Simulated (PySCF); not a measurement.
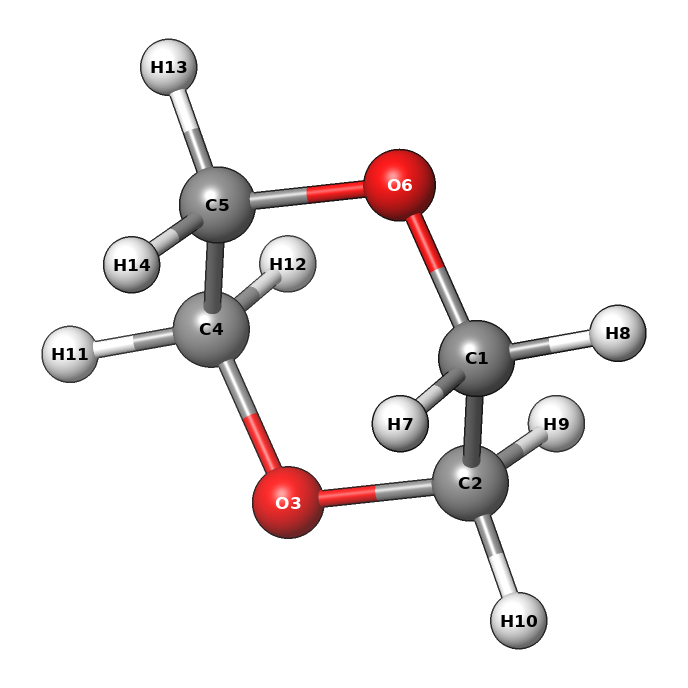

The computed structure is the end point of a GFN2-xTB optimisation. No frequency run is at hand to confirm it as a minimum. Level of theory: delta-SCF UKS SCAN, pcX-2 on the ionised atom, pcseg-1 elsewhere, spin-free X2C (PySCF 2.14.0).

Give the core-electron binding energies (to vacuum) of C1 1s, O3 1s.

| atom | level | binding energy (eV) |
| --- | --- | --- |
| C1 | 1s | 292.1 |
| O3 | 1s | 538.4 |

The PySCF run behind this (14 atoms in its input) took 17 s on one thread (processor not recorded).
